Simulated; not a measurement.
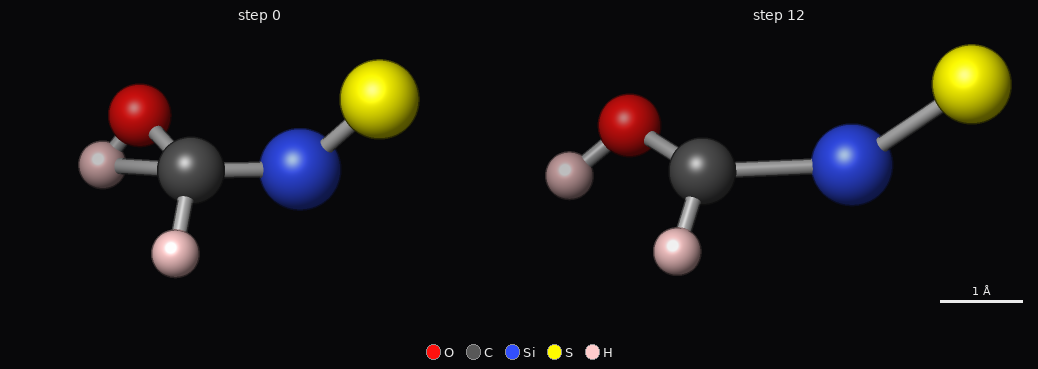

The structure of CH2OSSi before (left) and after (right) a relaxation, at one scale.

The picture is a ball-and-stick view, seen from a free direction.



Computed with RKS PBE-D4/def2-SVP. Settings: force threshold 0.03 eV/Å; at most 250 steps.

### What changed between the two?

The energy falls by 16.502 eV in 11 accepted moves (12 points after the start). Largest force component: 40 eV/Å at the start, 0.026 eV/Å at the end. The line search rejected the trial step at point 6 of the run, counted from 0. The atom that moves furthest after the best rigid fit is the S atom (0.95 Å). By element the largest moves are S 0.95 Å, H 0.66 Å, Si 0.42 Å, O 0.39 Å, C 0.11 Å. Some distances before and after: C–S 2.490 → 3.526 Å, O–Si 2.108 → 2.826 Å, S–Si 1.488 → 1.981 Å, C–H 1.454 → 1.926 Å. Bond angles that change, for instance: C–O–H 90.8° → 111.1°, O–C–H 133.5° → 115.2°, O–C–Si 107.5° → 123.7°. Cost: 18 s on 2 threads of Arm Neoverse V2, on a shared host.
